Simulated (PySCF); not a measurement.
**Run report: C3H5ClN2Si, NMR shielding calculation**

C3H5ClN2Si, computed with GIAO HCTH407/LANL2DZ NMR shielding, non-relativistic, gas phase (PySCF 2.14.0).

The run did not end well. The geometry comes from this level: GFN2-xTB.

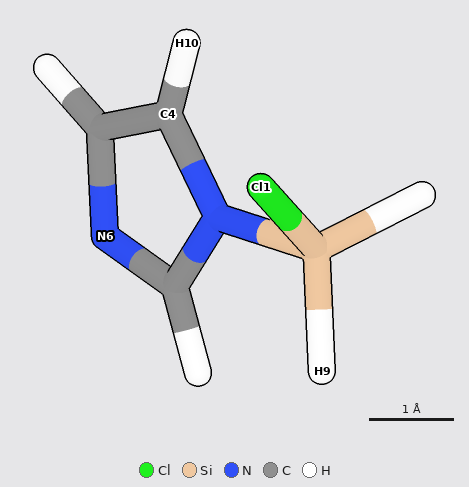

**Figure 1.** The structure as given in the input (stick view, seen at a tilt; atoms are numbered from 1 in the order of the input). Bond lengths as drawn: Cl–Si 2.00 Å, C–C 1.36 Å, C–H 1.07 Å, C–N 1.29 to 1.38 Å, H–Si 1.46 Å and N–Si 1.75 Å.

Input:
```
{"job": {"kind": "nmr", "xc": "HCTH407", "basis": "LANL2DZ", "pop": true, "scf": {"diis": false, "max_cycle": 55}}, "charge": 0, "multiplicity": 1}
Cl     2.440220     1.571138     1.013246
Si     1.867812     0.002619    -0.089601
N      0.123832    -0.112887    -0.000126
C     -0.790488     0.902159    -0.179659
C     -2.025016     0.350036    -0.056766
N     -1.908770    -0.987217     0.192658
C     -0.638731    -1.227821     0.218523
H      2.234714     0.216988    -1.484669
H      2.361061    -1.248341     0.466708
H     -0.475582     1.907225    -0.371624
H     -2.987927     0.814318    -0.128550
H     -0.199926    -2.188902     0.393833
```

The first line tells a small driver script what to run in PySCF; the rest is the geometry in Å.

Launch command:
```bash
OMP_NUM_THREADS=1 python <driver script> task.json out
```

The program's output:
```
final grid: 106144 points
cycle   1  E = -239.0765088793  dE =  4.501e+00  |g| = 2.693e+00  |ddm| = 6.551e+00
cycle   2  E = -169.6815946529  dE =  6.939e+01  |g| = 7.895e+00  |ddm| = 5.196e+01
cycle   3  E = -170.7790726774  dE = -1.097e+00  |g| = 6.260e+00  |ddm| = 5.705e+01
cycle   4  E = -139.5096458925  dE =  3.127e+01  |g| = 5.932e+00  |ddm| = 6.491e+01
cycle   5  E = -169.2591169739  dE = -2.975e+01  |g| = 6.264e+00  |ddm| = 6.550e+01
cycle   6  E = -139.5847923288  dE =  2.967e+01  |g| = 5.799e+00  |ddm| = 6.650e+01
cycle   7  E = -169.1546530461  dE = -2.957e+01  |g| = 6.241e+00  |ddm| = 6.648e+01
cycle   8  E = -139.6200051206  dE =  2.953e+01  |g| = 5.806e+00  |ddm| = 6.646e+01
cycle   9  E = -169.1458303771  dE = -2.953e+01  |g| = 6.239e+00  |ddm| = 6.646e+01
cycle  10  E = -139.6232121737  dE =  2.952e+01  |g| = 5.807e+00  |ddm| = 6.646e+01
cycle  11  E = -169.1450974391  dE = -2.952e+01  |g| = 6.238e+00  |ddm| = 6.646e+01
cycle  12  E = -139.6234811789  dE =  2.952e+01  |g| = 5.807e+00  |ddm| = 6.646e+01
cycle  13  E = -169.1450370170  dE = -2.952e+01  |g| = 6.238e+00  |ddm| = 6.646e+01
cycle  14  E = -139.6235034165  dE =  2.952e+01  |g| = 5.807e+00  |ddm| = 6.646e+01
cycle  15  E = -169.1450320537  dE = -2.952e+01  |g| = 6.238e+00  |ddm| = 6.646e+01
cycle  16  E = -139.6235052454  dE =  2.952e+01  |g| = 5.807e+00  |ddm| = 6.646e+01
cycle  17  E = -169.1450316466  dE = -2.952e+01  |g| = 6.238e+00  |ddm| = 6.646e+01
cycle  18  E = -139.6235053955  dE =  2.952e+01  |g| = 5.807e+00  |ddm| = 6.646e+01
cycle  19  E = -169.1450316132  dE = -2.952e+01  |g| = 6.238e+00  |ddm| = 6.646e+01
cycle  20  E = -139.6235054078  dE =  2.952e+01  |g| = 5.807e+00  |ddm| = 6.646e+01
cycle  21  E = -169.1450316105  dE = -2.952e+01  |g| = 6.238e+00  |ddm| = 6.646e+01
cycle  22  E = -139.6235054088  dE =  2.952e+01  |g| = 5.807e+00  |ddm| = 6.646e+01
cycle  23  E = -169.1450316102  dE = -2.952e+01  |g| = 6.238e+00  |ddm| = 6.646e+01
cycle  24  E = -139.6235054089  dE =  2.952e+01  |g| = 5.807e+00  |ddm| = 6.646e+01
cycle  25  E = -169.1450316102  dE = -2.952e+01  |g| = 6.238e+00  |ddm| = 6.646e+01
cycle  26  E = -139.6235054089  dE =  2.952e+01  |g| = 5.807e+00  |ddm| = 6.646e+01
cycle  27  E = -169.1450316102  dE = -2.952e+01  |g| = 6.238e+00  |ddm| = 6.646e+01
cycle  28  E = -139.6235054089  dE =  2.952e+01  |g| = 5.807e+00  |ddm| = 6.646e+01
cycle  29  E = -169.1450316102  dE = -2.952e+01  |g| = 6.238e+00  |ddm| = 6.646e+01
cycle  30  E = -139.6235054089  dE =  2.952e+01  |g| = 5.807e+00  |ddm| = 6.646e+01
cycle  31  E = -169.1450316102  dE = -2.952e+01  |g| = 6.238e+00  |ddm| = 6.646e+01
cycle  32  E = -139.6235054089  dE =  2.952e+01  |g| = 5.807e+00  |ddm| = 6.646e+01
cycle  33  E = -169.1450316102  dE = -2.952e+01  |g| = 6.238e+00  |ddm| = 6.646e+01
cycle  34  E = -139.6235054089  dE =  2.952e+01  |g| = 5.807e+00  |ddm| = 6.646e+01
cycle  35  E = -169.1450316102  dE = -2.952e+01  |g| = 6.238e+00  |ddm| = 6.646e+01
cycle  36  E = -139.6235054089  dE =  2.952e+01  |g| = 5.807e+00  |ddm| = 6.646e+01
cycle  37  E = -169.1450316102  dE = -2.952e+01  |g| = 6.238e+00  |ddm| = 6.646e+01
cycle  38  E = -139.6235054089  dE =  2.952e+01  |g| = 5.807e+00  |ddm| = 6.646e+01
cycle  39  E = -169.1450316102  dE = -2.952e+01  |g| = 6.238e+00  |ddm| = 6.646e+01
cycle  40  E = -139.6235054089  dE =  2.952e+01  |g| = 5.807e+00  |ddm| = 6.646e+01
cycle  41  E = -169.1450316102  dE = -2.952e+01  |g| = 6.238e+00  |ddm| = 6.646e+01
cycle  42  E = -139.6235054089  dE =  2.952e+01  |g| = 5.807e+00  |ddm| = 6.646e+01
cycle  43  E = -169.1450316102  dE = -2.952e+01  |g| = 6.238e+00  |ddm| = 6.646e+01
cycle  44  E = -139.6235054089  dE =  2.952e+01  |g| = 5.807e+00  |ddm| = 6.646e+01
cycle  45  E = -169.1450316102  dE = -2.952e+01  |g| = 6.238e+00  |ddm| = 6.646e+01
cycle  46  E = -139.6235054089  dE =  2.952e+01  |g| = 5.807e+00  |ddm| = 6.646e+01
cycle  47  E = -169.1450316102  dE = -2.952e+01  |g| = 6.238e+00  |ddm| = 6.646e+01
cycle  48  E = -139.6235054089  dE =  2.952e+01  |g| = 5.807e+00  |ddm| = 6.646e+01
cycle  49  E = -169.1450316102  dE = -2.952e+01  |g| = 6.238e+00  |ddm| = 6.646e+01
cycle  50  E = -139.6235054089  dE =  2.952e+01  |g| = 5.807e+00  |ddm| = 6.646e+01
cycle  51  E = -169.1450316102  dE = -2.952e+01  |g| = 6.238e+00  |ddm| = 6.646e+01
cycle  52  E = -139.6235054089  dE =  2.952e+01  |g| = 5.807e+00  |ddm| = 6.646e+01
cycle  53  E = -169.1450316102  dE = -2.952e+01  |g| = 6.238e+00  |ddm| = 6.646e+01
cycle  54  E = -139.6235054089  dE =  2.952e+01  |g| = 5.807e+00  |ddm| = 6.646e+01
cycle  55  E = -169.1450316102  dE = -2.952e+01  |g| = 6.238e+00  |ddm| = 6.646e+01
SCF not converged, last energy = -169.1450316102
```

Outcome:

```tsv
quantity	value
outcome	not converged
total energy	−169.145032 hartree
HOMO	−92.37 eV
LUMO	−90.15 eV
dipole moment	273.46 D
hardware	1 CPU thread, shared host
wall time	20 s
peak memory	0.42 GiB
```

What went wrong:

Some settings of this run were drawn to be unusual or wrong. The run did not converge. At least one of its steps failed, so the values that rest on that step are not results.

Hardware used: one thread of Arm Neoverse V2. The machine was shared with other jobs.
